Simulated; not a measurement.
# Neighbours in BaTe, shell by shell

BaTe, cubic, space group F4̄3m (No. 216), a = 7.705 Å. The picture shows the structure after relaxing cell and atoms with PBEsol.

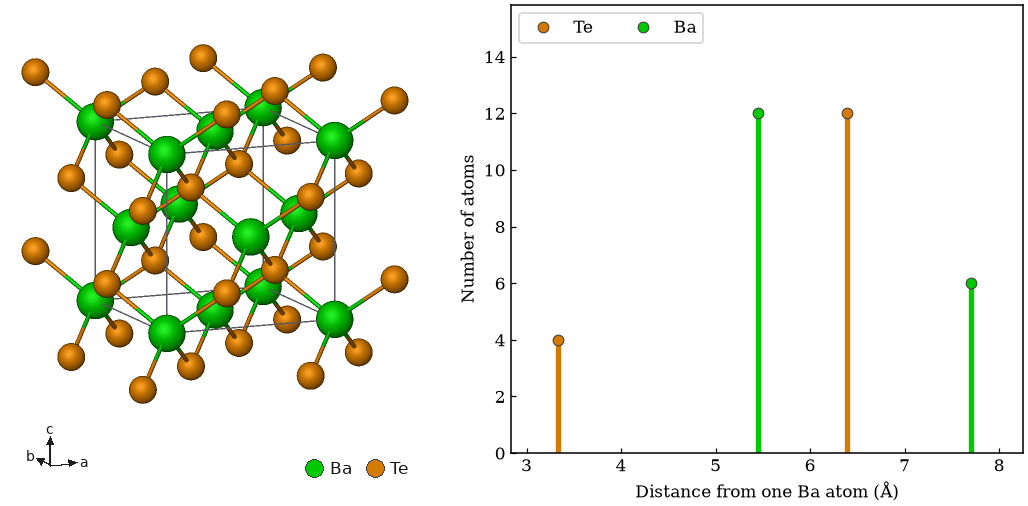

Counting outward from one Ba, the atoms come in shells: 4 Te at 3.34 Å, 12 Ba at 5.45 Å, 12 Te at 6.39 Å and 6 Ba at 7.71 Å. A pair distribution function has its peaks at these distances, each broadened by the atoms' motion. The nearest other Ba atoms lie 5.45 Å away, 1.63 times as far as the first shell.

| distance (Å) | element | atoms |
| --- | --- | --- |
| 3.336 | Te | 4 |
| 5.448 | Ba | 12 |
| 6.389 | Te | 12 |
| 7.705 | Ba | 6 |

This arrangement was built for the calculation; it isn't taken from a measured crystal.

Cost of the run (cell relaxation, PBEsol, BaTe, 2 atoms, k-mesh 6×6×6, cutoff 1120 eV): 13 s of wall time on 4 threads of Intel Xeon Platinum 8488C (Sapphire Rapids), shared host.
